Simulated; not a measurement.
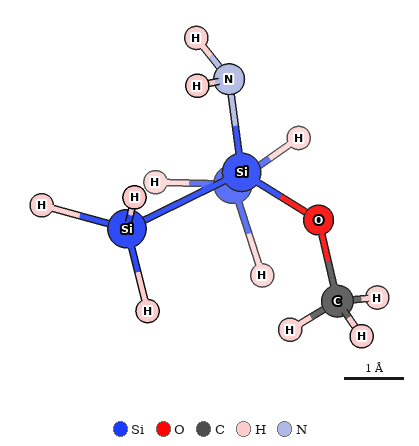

The starting structure (ball-and-stick view, seen at a tilt). Bond lengths as drawn: C–H 1.03 to 1.12 Å, C–O 1.46 Å, H–N 0.96 to 1.08 Å, H–Si 1.45 to 1.63 Å, N–Si 1.77 Å, O–Si 1.66 Å and Si–Si 2.28 to 2.37 Å.

Run report: CH11NOSi3, molecular dynamics (part 1 of 5)

CH11NOSi3, computed with RKS BHLYP-D4/6-31G.

It belongs to a series of runs on one base structure; here: dynamics from the last frame of an earlier run.

**The input**
```yaml
crystal:
  periodic: [false, false, false]
  atoms:
    - { symbol: Si, position_ang: [-0.031163, -0.112992, -0.104753] }
    - { symbol: O, position_ang: [0.100267, -0.318119, 1.539158] }
    - { symbol: C, position_ang: [-1.053065, -0.625661, 2.382548] }
    - { symbol: H, position_ang: [-1.10046, -1.685339, 2.448755] }
    - { symbol: H, position_ang: [-0.998922, -0.13775, 3.38496] }
    - { symbol: H, position_ang: [-1.944933, -0.402356, 1.91914] }
    - { symbol: "N", position_ang: [1.504104, 0.407399, -0.815654] }
    - { symbol: H, position_ang: [1.588647, 0.188536, -1.868318] }
    - { symbol: H, position_ang: [1.554333, 1.368923, -0.769417] }
    - { symbol: Si, position_ang: [-1.13356, 1.959214, -0.46181] }
    - { symbol: H, position_ang: [-1.61128, 2.377993, -1.92432] }
    - { symbol: H, position_ang: [-1.892959, 2.340647, 0.816725] }
    - { symbol: H, position_ang: [0.018403, 2.995923, -0.002233] }
    - { symbol: Si, position_ang: [-1.252372, -1.76277, -1.099768] }
    - { symbol: H, position_ang: [-2.345629, -1.928985, 0.095036] }
    - { symbol: H, position_ang: [-2.070473, -1.550654, -2.361726] }
    - { symbol: H, position_ang: [-0.406862, -2.942783, -1.008293] }
basis:
  gaussian: { orbitals: "6-31G" }
hamiltonian:
  xc: { name: BHLYP }
  dispersion: d4
md:
  timestep: 0.5
  n_steps: 100
  ensemble: nve
  temperature: 400.0
  initial_velocities: maxwell_boltzmann
  seed: 50847
```

Run on 1 thread of Arm Neoverse V1, 24 GiB of memory available, shared host.

Launch command:
```bash
dft run input.yaml --threads 1 --pin off --max-ram 2048MiB --backend cpu --events-out ev --progress --plain --runs-dir out
```

**What the program printed**
```
Engine: dft, aarch64-unknown-linux-gnu
Functional definition: BHLYP
  parameter a = 0.5
  exchange = (1 - a)*b88_x + a*exact_x
  correlation = lyp_c
1191 factors; integrals over basis functions are off by at most 1.8e-4 eV
mean field evaluation 1: about -28370.3692 eV, gradient 5.4e1 eV
mean field evaluation 2: about -28367.1943 eV, gradient 6.6e1 eV
mean field evaluation 4: about -28376.2782 eV, gradient 3.0e0 eV
mean field evaluation 8: about -28376.4680 eV, gradient 1.7e-1 eV
mean field evaluation 16: about -28376.4681 eV, gradient 2.4e-5 eV
mean field -28376.46811303 eV, -1042.8159688928 hartree, gradient 2.4e-5 eV, S^2 0.000000; 0 other end points of the search recorded, 0 dependent functions left out
the calculation of the forces begins
reference -28376.46831951 eV, -1042.8159764809 hartree; 37, 37 occupied and 51, 51 virtual orbitals, 1191 factors
md step     0: t =     0.00 fs  T =   400.0 K  F+E_penalty+E_count = -28377.07617251 eV  E_kin = 0.775560 eV  conserved = -28376.30061251 eV  (27 SCF iters)
these checks for a lower state are left out or cut short: starts, cluster_reference, orbital_swaps, neighbouring_geometries, increment
1191 factors; integrals over basis functions are off by at most 1.8e-4 eV
mean field -28376.45967686 eV, -1042.8156588694 hartree, gradient 2.0e-5 eV, S^2 0.000000; 0 other end points of the search recorded, 0 dependent functions left out
the calculation of the forces begins
reference -28376.45988329 eV, -1042.8156664554 hartree; 37, 37 occupied and 51, 51 virtual orbitals, 1191 factors
md step     1: t =     0.50 fs  T =   395.5 K  F+E_penalty+E_count = -28377.06722693 eV  E_kin = 0.766883 eV  conserved = -28376.30034362 eV  (32 SCF iters, 3 dispersion substeps)
[... from here on the SCF iterations and repeated set-up lines of each step are left out, up to the last step ...]
md step     2: t =     1.00 fs  T =   421.7 K  F+E_penalty+E_count = -28377.11938782 eV  E_kin = 0.817719 eV  conserved = -28376.30166855 eV  (32 SCF iters, 3 dispersion substeps)
md step     3: t =     1.50 fs  T =   468.4 K  F+E_penalty+E_count = -28377.21228285 eV  E_kin = 0.908265 eV  conserved = -28376.30401765 eV  (31 SCF iters, 3 dispersion substeps)
md step     4: t =     2.00 fs  T =   517.8 K  F+E_penalty+E_count = -28377.31001284 eV  E_kin = 1.003893 eV  conserved = -28376.30611937 eV  (31 SCF iters, 3 dispersion substeps)
md step     5: t =     2.50 fs  T =   553.6 K  F+E_penalty+E_count = -28377.38024684 eV  E_kin = 1.073336 eV  conserved = -28376.30691134 eV  (31 SCF iters, 3 dispersion substeps)
md step     6: t =     3.00 fs  T =   569.6 K  F+E_penalty+E_count = -28377.41047512 eV  E_kin = 1.104331 eV  conserved = -28376.30614431 eV  (31 SCF iters, 3 dispersion substeps)
md step     7: t =     3.50 fs  T =   571.3 K  F+E_penalty+E_count = -28377.41205075 eV  E_kin = 1.107613 eV  conserved = -28376.30443805 eV  (31 SCF iters, 3 dispersion substeps)
md step     8: t =     4.00 fs  T =   571.4 K  F+E_penalty+E_count = -28377.41076399 eV  E_kin = 1.107826 eV  conserved = -28376.30293828 eV  (31 SCF iters, 3 dispersion substeps)
md step     9: t =     4.50 fs  T =   581.3 K  F+E_penalty+E_count = -28377.42957718 eV  E_kin = 1.127016 eV  conserved = -28376.30256146 eV  (31 SCF iters, 3 dispersion substeps)
md step    10: t =     5.00 fs  T =   604.2 K  F+E_penalty+E_count = -28377.47486995 eV  E_kin = 1.171561 eV  conserved = -28376.30330911 eV  (32 SCF iters, 3 dispersion substeps)
md step    11: t =     5.50 fs  T =   635.2 K  F+E_penalty+E_count = -28377.53604754 eV  E_kin = 1.231653 eV  conserved = -28376.30439409 eV  (31 SCF iters, 3 dispersion substeps)
md step    12: t =     6.00 fs  T =   666.2 K  F+E_penalty+E_count = -28377.59675859 eV  E_kin = 1.291709 eV  conserved = -28376.30504947 eV  (31 SCF iters, 3 dispersion substeps)
md step    13: t =     6.50 fs  T =   691.8 K  F+E_penalty+E_count = -28377.64641199 eV  E_kin = 1.341354 eV  conserved = -28376.30505811 eV  (31 SCF iters, 3 dispersion substeps)
md step    14: t =     7.00 fs  T =   711.4 K  F+E_penalty+E_count = -28377.68400183 eV  E_kin = 1.379353 eV  conserved = -28376.30464899 eV  (31 SCF iters, 3 dispersion substeps)
md step    15: t =     7.50 fs  T =   727.7 K  F+E_penalty+E_count = -28377.71515729 eV  E_kin = 1.411012 eV  conserved = -28376.30414547 eV  (31 SCF iters, 3 dispersion substeps)
md step    16: t =     8.00 fs  T =   744.6 K  F+E_penalty+E_count = -28377.74740121 eV  E_kin = 1.443675 eV  conserved = -28376.30372640 eV  (31 SCF iters, 3 dispersion substeps)
md step    17: t =     8.50 fs  T =   765.3 K  F+E_penalty+E_count = -28377.78721005 eV  E_kin = 1.483794 eV  conserved = -28376.30341565 eV  (28 SCF iters, 3 dispersion substeps)
md step    18: t =     9.00 fs  T =   792.2 K  F+E_penalty+E_count = -28377.83923182 eV  E_kin = 1.535989 eV  conserved = -28376.30324279 eV  (31 SCF iters, 3 dispersion substeps)
md step    19: t =     9.50 fs  T =   826.3 K  F+E_penalty+E_count = -28377.90547528 eV  E_kin = 1.602073 eV  conserved = -28376.30340274 eV  (31 SCF iters, 3 dispersion substeps)
md step    20: t =    10.00 fs  T =   865.6 K  F+E_penalty+E_count = -28377.98242842 eV  E_kin = 1.678280 eV  conserved = -28376.30414810 eV  (31 SCF iters, 3 dispersion substeps)
md step    21: t =    10.50 fs  T =   903.8 K  F+E_penalty+E_count = -28378.05781224 eV  E_kin = 1.752387 eV  conserved = -28376.30542495 eV  (31 SCF iters, 3 dispersion substeps)
md step    22: t =    11.00 fs  T =   931.0 K  F+E_penalty+E_count = -28378.11188559 eV  E_kin = 1.805178 eV  conserved = -28376.30670763 eV  (31 SCF iters, 3 dispersion substeps)
md step    23: t =    11.50 fs  T =   937.8 K  F+E_penalty+E_count = -28378.12547327 eV  E_kin = 1.818220 eV  conserved = -28376.30725297 eV  (31 SCF iters, 3 dispersion substeps)
md step    24: t =    12.00 fs  T =   920.3 K  F+E_penalty+E_count = -28378.09096455 eV  E_kin = 1.784392 eV  conserved = -28376.30657281 eV  (31 SCF iters, 3 dispersion substeps)
md step    25: t =    12.50 fs  T =   884.1 K  F+E_penalty+E_count = -28378.01917736 eV  E_kin = 1.714278 eV  conserved = -28376.30489912 eV  (31 SCF iters, 3 dispersion substeps)
md step    26: t =    13.00 fs  T =   841.8 K  F+E_penalty+E_count = -28377.93540346 eV  E_kin = 1.632158 eV  conserved = -28376.30324513 eV  (31 SCF iters, 3 dispersion substeps)
md step    27: t =    13.50 fs  T =   805.6 K  F+E_penalty+E_count = -28377.86454382 eV  E_kin = 1.561950 eV  conserved = -28376.30259356 eV  (31 SCF iters, 3 dispersion substeps)
md step    28: t =    14.00 fs  T =   780.9 K  F+E_penalty+E_count = -28377.81705017 eV  E_kin = 1.514103 eV  conserved = -28376.30294710 eV  (31 SCF iters, 3 dispersion substeps)
md step    29: t =    14.50 fs  T =   765.9 K  F+E_penalty+E_count = -28377.78852345 eV  E_kin = 1.484981 eV  conserved = -28376.30354219 eV  (31 SCF iters, 3 dispersion substeps)
md step    30: t =    15.00 fs  T =   756.3 K  F+E_penalty+E_count = -28377.77026713 eV  E_kin = 1.466463 eV  conserved = -28376.30380389 eV  (31 SCF iters, 3 dispersion substeps)
md step    31: t =    15.50 fs  T =   750.0 K  F+E_penalty+E_count = -28377.75786236 eV  E_kin = 1.454141 eV  conserved = -28376.30372088 eV  (31 SCF iters, 3 dispersion substeps)
md step    32: t =    16.00 fs  T =   747.0 K  F+E_penalty+E_count = -28377.75192026 eV  E_kin = 1.448374 eV  conserved = -28376.30354652 eV  (31 SCF iters, 3 dispersion substeps)
md step    33: t =    16.50 fs  T =   748.5 K  F+E_penalty+E_count = -28377.75467811 eV  E_kin = 1.451218 eV  conserved = -28376.30346030 eV  (31 SCF iters, 3 dispersion substeps)
md step    34: t =    17.00 fs  T =   755.0 K  F+E_penalty+E_count = -28377.76734560 eV  E_kin = 1.463876 eV  conserved = -28376.30346948 eV  (31 SCF iters, 3 dispersion substeps)
md step    35: t =    17.50 fs  T =   766.6 K  F+E_penalty+E_count = -28377.78981558 eV  E_kin = 1.486306 eV  conserved = -28376.30350915 eV  (31 SCF iters, 3 dispersion substeps)
md step    36: t =    18.00 fs  T =   782.8 K  F+E_penalty+E_count = -28377.82142886 eV  E_kin = 1.517823 eV  conserved = -28376.30360604 eV  (27 SCF iters, 3 dispersion substeps)
md step    37: t =    18.50 fs  T =   802.8 K  F+E_penalty+E_count = -28377.86045485 eV  E_kin = 1.556501 eV  conserved = -28376.30395338 eV  (31 SCF iters, 3 dispersion substeps)
md step    38: t =    19.00 fs  T =   823.4 K  F+E_penalty+E_count = -28377.90132737 eV  E_kin = 1.596581 eV  conserved = -28376.30474624 eV  (31 SCF iters, 3 dispersion substeps)
md step    39: t =    19.50 fs  T =   838.7 K  F+E_penalty+E_count = -28377.93209149 eV  E_kin = 1.626232 eV  conserved = -28376.30585930 eV  (31 SCF iters, 3 dispersion substeps)
md step    40: t =    20.00 fs  T =   840.6 K  F+E_penalty+E_count = -28377.93659170 eV  E_kin = 1.629875 eV  conserved = -28376.30671688 eV  (31 SCF iters, 3 dispersion substeps)
md step    41: t =    20.50 fs  T =   823.4 K  F+E_penalty+E_count = -28377.90302038 eV  E_kin = 1.596410 eV  conserved = -28376.30660995 eV  (31 SCF iters, 3 dispersion substeps)
md step    42: t =    21.00 fs  T =   788.6 K  F+E_penalty+E_count = -28377.83418154 eV  E_kin = 1.528922 eV  conserved = -28376.30525941 eV  (31 SCF iters, 3 dispersion substeps)
md step    43: t =    21.50 fs  T =   746.8 K  F+E_penalty+E_count = -28377.75121653 eV  E_kin = 1.448006 eV  conserved = -28376.30321018 eV  (31 SCF iters, 3 dispersion substeps)
md step    44: t =    22.00 fs  T =   713.6 K  F+E_penalty+E_count = -28377.68524032 eV  E_kin = 1.383610 eV  conserved = -28376.30163018 eV  (31 SCF iters, 3 dispersion substeps)
md step    45: t =    22.50 fs  T =   700.8 K  F+E_penalty+E_count = -28377.66021071 eV  E_kin = 1.358772 eV  conserved = -28376.30143848 eV  (31 SCF iters, 3 dispersion substeps)
md step    46: t =    23.00 fs  T =   710.2 K  F+E_penalty+E_count = -28377.67956669 eV  E_kin = 1.377039 eV  conserved = -28376.30252730 eV  (31 SCF iters, 3 dispersion substeps)
md step    47: t =    23.50 fs  T =   734.1 K  F+E_penalty+E_count = -28377.72739466 eV  E_kin = 1.423383 eV  conserved = -28376.30401159 eV  (31 SCF iters, 3 dispersion substeps)
md step    48: t =    24.00 fs  T =   761.1 K  F+E_penalty+E_count = -28377.78087110 eV  E_kin = 1.475730 eV  conserved = -28376.30514125 eV  (31 SCF iters, 3 dispersion substeps)
md step    49: t =    24.50 fs  T =   781.7 K  F+E_penalty+E_count = -28377.82147166 eV  E_kin = 1.515718 eV  conserved = -28376.30575362 eV  (31 SCF iters, 3 dispersion substeps)
md step    50: t =    25.00 fs  T =   790.2 K  F+E_penalty+E_count = -28377.83816306 eV  E_kin = 1.532148 eV  conserved = -28376.30601470 eV  (31 SCF iters, 3 dispersion substeps)
md step    51: t =    25.50 fs  T =   783.8 K  F+E_penalty+E_count = -28377.82564374 eV  E_kin = 1.519620 eV  conserved = -28376.30602371 eV  (31 SCF iters, 3 dispersion substeps)
md step    52: t =    26.00 fs  T =   762.0 K  F+E_penalty+E_count = -28377.78308500 eV  E_kin = 1.477374 eV  conserved = -28376.30571130 eV  (31 SCF iters, 3 dispersion substeps)
md step    53: t =    26.50 fs  T =   727.2 K  F+E_penalty+E_count = -28377.71504554 eV  E_kin = 1.410060 eV  conserved = -28376.30498524 eV  (31 SCF iters, 3 dispersion substeps)
md step    54: t =    27.00 fs  T =   685.3 K  F+E_penalty+E_count = -28377.63257557 eV  E_kin = 1.328643 eV  conserved = -28376.30393243 eV  (28 SCF iters, 3 dispersion substeps)
md step    55: t =    27.50 fs  T =   644.0 K  F+E_penalty+E_count = -28377.55164207 eV  E_kin = 1.248739 eV  conserved = -28376.30290260 eV  (31 SCF iters, 3 dispersion substeps)
md step    56: t =    28.00 fs  T =   611.3 K  F+E_penalty+E_count = -28377.48772128 eV  E_kin = 1.185343 eV  conserved = -28376.30237799 eV  (31 SCF iters, 3 dispersion substeps)
md step    57: t =    28.50 fs  T =   591.1 K  F+E_penalty+E_count = -28377.44865819 eV  E_kin = 1.146007 eV  conserved = -28376.30265123 eV  (31 SCF iters, 3 dispersion substeps)
md step    58: t =    29.00 fs  T =   581.3 K  F+E_penalty+E_count = -28377.43056864 eV  E_kin = 1.127020 eV  conserved = -28376.30354875 eV  (31 SCF iters, 3 dispersion substeps)
md step    59: t =    29.50 fs  T =   575.8 K  F+E_penalty+E_count = -28377.42080046 eV  E_kin = 1.116376 eV  conserved = -28376.30442480 eV  (31 SCF iters, 3 dispersion substeps)
md step    60: t =    30.00 fs  T =   569.1 K  F+E_penalty+E_count = -28377.40788787 eV  E_kin = 1.103427 eV  conserved = -28376.30446044 eV  (31 SCF iters, 3 dispersion substeps)
md step    61: t =    30.50 fs  T =   562.4 K  F+E_penalty+E_count = -28377.39359838 eV  E_kin = 1.090349 eV  conserved = -28376.30324901 eV  (32 SCF iters, 3 dispersion substeps)
md step    62: t =    31.00 fs  T =   565.6 K  F+E_penalty+E_count = -28377.39801469 eV  E_kin = 1.096576 eV  conserved = -28376.30143838 eV  (32 SCF iters, 3 dispersion substeps)
md step    63: t =    31.50 fs  T =   592.3 K  F+E_penalty+E_count = -28377.44899454 eV  E_kin = 1.148449 eV  conserved = -28376.30054601 eV  (31 SCF iters, 3 dispersion substeps)
md step    64: t =    32.00 fs  T =   649.1 K  F+E_penalty+E_count = -28377.55999158 eV  E_kin = 1.258466 eV  conserved = -28376.30152575 eV  (31 SCF iters, 3 dispersion substeps)
md step    65: t =    32.50 fs  T =   728.6 K  F+E_penalty+E_count = -28377.71651555 eV  E_kin = 1.412755 eV  conserved = -28376.30376019 eV  (31 SCF iters, 3 dispersion substeps)
md step    66: t =    33.00 fs  T =   814.3 K  F+E_penalty+E_count = -28377.88475154 eV  E_kin = 1.578833 eV  conserved = -28376.30591822 eV  (31 SCF iters, 3 dispersion substeps)
md step    67: t =    33.50 fs  T =   889.1 K  F+E_penalty+E_count = -28378.03099853 eV  E_kin = 1.723796 eV  conserved = -28376.30720243 eV  (31 SCF iters, 3 dispersion substeps)
md step    68: t =    34.00 fs  T =   942.2 K  F+E_penalty+E_count = -28378.13430720 eV  E_kin = 1.826761 eV  conserved = -28376.30754609 eV  (31 SCF iters, 3 dispersion substeps)
md step    69: t =    34.50 fs  T =   970.3 K  F+E_penalty+E_count = -28378.18843586 eV  E_kin = 1.881242 eV  conserved = -28376.30719406 eV  (31 SCF iters, 3 dispersion substeps)
md step    70: t =    35.00 fs  T =   975.8 K  F+E_penalty+E_count = -28378.19847394 eV  E_kin = 1.892064 eV  conserved = -28376.30640978 eV  (31 SCF iters, 3 dispersion substeps)
md step    71: t =    35.50 fs  T =   965.2 K  F+E_penalty+E_count = -28378.17673949 eV  E_kin = 1.871357 eV  conserved = -28376.30538252 eV  (31 SCF iters, 3 dispersion substeps)
md step    72: t =    36.00 fs  T =   946.5 K  F+E_penalty+E_count = -28378.13951382 eV  E_kin = 1.835219 eV  conserved = -28376.30429451 eV  (27 SCF iters, 3 dispersion substeps)
md step    73: t =    36.50 fs  T =   928.6 K  F+E_penalty+E_count = -28378.10385078 eV  E_kin = 1.800437 eV  conserved = -28376.30341416 eV  (31 SCF iters, 3 dispersion substeps)
md step    74: t =    37.00 fs  T =   918.2 K  F+E_penalty+E_count = -28378.08329789 eV  E_kin = 1.780238 eV  conserved = -28376.30306010 eV  (31 SCF iters, 3 dispersion substeps)
md step    75: t =    37.50 fs  T =   917.9 K  F+E_penalty+E_count = -28378.08316809 eV  E_kin = 1.779746 eV  conserved = -28376.30342218 eV  (31 SCF iters, 3 dispersion substeps)
md step    76: t =    38.00 fs  T =   925.0 K  F+E_penalty+E_count = -28378.09793235 eV  E_kin = 1.793538 eV  conserved = -28376.30439465 eV  (31 SCF iters, 3 dispersion substeps)
md step    77: t =    38.50 fs  T =   932.3 K  F+E_penalty+E_count = -28378.11314699 eV  E_kin = 1.807621 eV  conserved = -28376.30552635 eV  (31 SCF iters, 3 dispersion substeps)
md step    78: t =    39.00 fs  T =   931.7 K  F+E_penalty+E_count = -28378.11263309 eV  E_kin = 1.806531 eV  conserved = -28376.30610203 eV  (31 SCF iters, 3 dispersion substeps)
md step    79: t =    39.50 fs  T =   920.0 K  F+E_penalty+E_count = -28378.08928135 eV  E_kin = 1.783776 eV  conserved = -28376.30550501 eV  (31 SCF iters, 3 dispersion substeps)
md step    80: t =    40.00 fs  T =   902.3 K  F+E_penalty+E_count = -28378.05350237 eV  E_kin = 1.749562 eV  conserved = -28376.30394086 eV  (31 SCF iters, 3 dispersion substeps)
md step    81: t =    40.50 fs  T =   890.3 K  F+E_penalty+E_count = -28378.02906301 eV  E_kin = 1.726295 eV  conserved = -28376.30276775 eV  (31 SCF iters, 3 dispersion substeps)
md step    82: t =    41.00 fs  T =   892.1 K  F+E_penalty+E_count = -28378.03297941 eV  E_kin = 1.729650 eV  conserved = -28376.30332935 eV  (31 SCF iters, 3 dispersion substeps)
md step    83: t =    41.50 fs  T =   903.3 K  F+E_penalty+E_count = -28378.05661079 eV  E_kin = 1.751322 eV  conserved = -28376.30528926 eV  (31 SCF iters, 3 dispersion substeps)
md step    84: t =    42.00 fs  T =   909.5 K  F+E_penalty+E_count = -28378.07041524 eV  E_kin = 1.763428 eV  conserved = -28376.30698752 eV  (31 SCF iters, 3 dispersion substeps)
md step    85: t =    42.50 fs  T =   897.6 K  F+E_penalty+E_count = -28378.04766492 eV  E_kin = 1.740386 eV  conserved = -28376.30727884 eV  (31 SCF iters, 3 dispersion substeps)
md step    86: t =    43.00 fs  T =   864.3 K  F+E_penalty+E_count = -28377.98201188 eV  E_kin = 1.675744 eV  conserved = -28376.30626759 eV  (31 SCF iters, 3 dispersion substeps)
md step    87: t =    43.50 fs  T =   816.2 K  F+E_penalty+E_count = -28377.88727627 eV  E_kin = 1.582607 eV  conserved = -28376.30466955 eV  (31 SCF iters, 3 dispersion substeps)
md step    88: t =    44.00 fs  T =   765.5 K  F+E_penalty+E_count = -28377.78730481 eV  E_kin = 1.484214 eV  conserved = -28376.30309076 eV  (31 SCF iters, 3 dispersion substeps)
md step    89: t =    44.50 fs  T =   724.4 K  F+E_penalty+E_count = -28377.70642080 eV  E_kin = 1.404574 eV  conserved = -28376.30184689 eV  (31 SCF iters, 3 dispersion substeps)
md step    90: t =    45.00 fs  T =   702.8 K  F+E_penalty+E_count = -28377.66383274 eV  E_kin = 1.362702 eV  conserved = -28376.30113122 eV  (27 SCF iters, 3 dispersion substeps)
md step    91: t =    45.50 fs  T =   706.1 K  F+E_penalty+E_count = -28377.67016882 eV  E_kin = 1.369037 eV  conserved = -28376.30113218 eV  (31 SCF iters, 3 dispersion substeps)
md step    92: t =    46.00 fs  T =   733.7 K  F+E_penalty+E_count = -28377.72458454 eV  E_kin = 1.422631 eV  conserved = -28376.30195322 eV  (31 SCF iters, 3 dispersion substeps)
md step    93: t =    46.50 fs  T =   778.8 K  F+E_penalty+E_count = -28377.81348289 eV  E_kin = 1.510014 eV  conserved = -28376.30346894 eV  (31 SCF iters, 3 dispersion substeps)
md step    94: t =    47.00 fs  T =   829.1 K  F+E_penalty+E_count = -28377.91276795 eV  E_kin = 1.607483 eV  conserved = -28376.30528511 eV  (31 SCF iters, 3 dispersion substeps)
md step    95: t =    47.50 fs  T =   870.3 K  F+E_penalty+E_count = -28377.99424878 eV  E_kin = 1.687468 eV  conserved = -28376.30678090 eV  (31 SCF iters, 3 dispersion substeps)
md step    96: t =    48.00 fs  T =   891.3 K  F+E_penalty+E_count = -28378.03544781 eV  E_kin = 1.728218 eV  conserved = -28376.30723005 eV  (31 SCF iters, 3 dispersion substeps)
md step    97: t =    48.50 fs  T =   889.4 K  F+E_penalty+E_count = -28378.03055251 eV  E_kin = 1.724380 eV  conserved = -28376.30617229 eV  (31 SCF iters, 3 dispersion substeps)
md step    98: t =    49.00 fs  T =   872.8 K  F+E_penalty+E_count = -28377.99646067 eV  E_kin = 1.692368 eV  conserved = -28376.30409238 eV  (31 SCF iters, 3 dispersion substeps)
```

The BHLYP-D4/6-31G dynamics run behind this (17 atoms in its input) took 15 min of wall time on one thread of Arm Neoverse V1. The machine was shared, and the program was a development build.
